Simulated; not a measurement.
# N on Al(100): the work function

The potential energy of an electron, averaged over planes parallel to the surface, for a clean slab of Al(100) and one with N on its upper face (PBE). Zero is each slab's Fermi level.

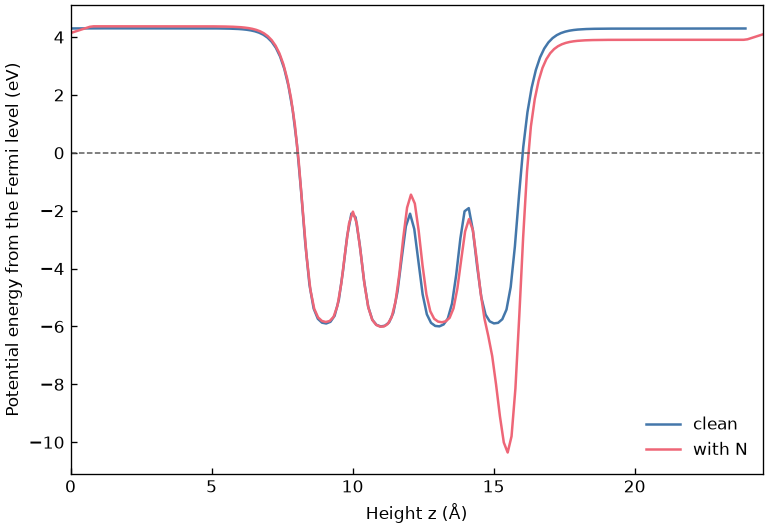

There is one N atom to 16.4 Å² of surface. N lowers the work function of the covered face from 4.29 to 3.91 eV; the bare lower face of the same slab stays at 4.37 eV. A drop means that the layer carries a dipole with its positive end outwards, of 0.04 e Å for each adsorbate. The slopes at the cell's edges are the counter-step of the dipole correction.

Values given without a source come from calculations.

Run times and hardware (PBE, cutoff 420 eV), all on 2 threads of Arm Neoverse V1, shared host:

| run | formula | atoms | k-mesh | wall time |
| --- | --- | --- | --- | --- |
| relaxation of atoms | Al | 4 | 12×12×1 | 6.6 s |
| relaxation of atoms and DOS | Al8N | 18 | 6×6×1 | 86 s |
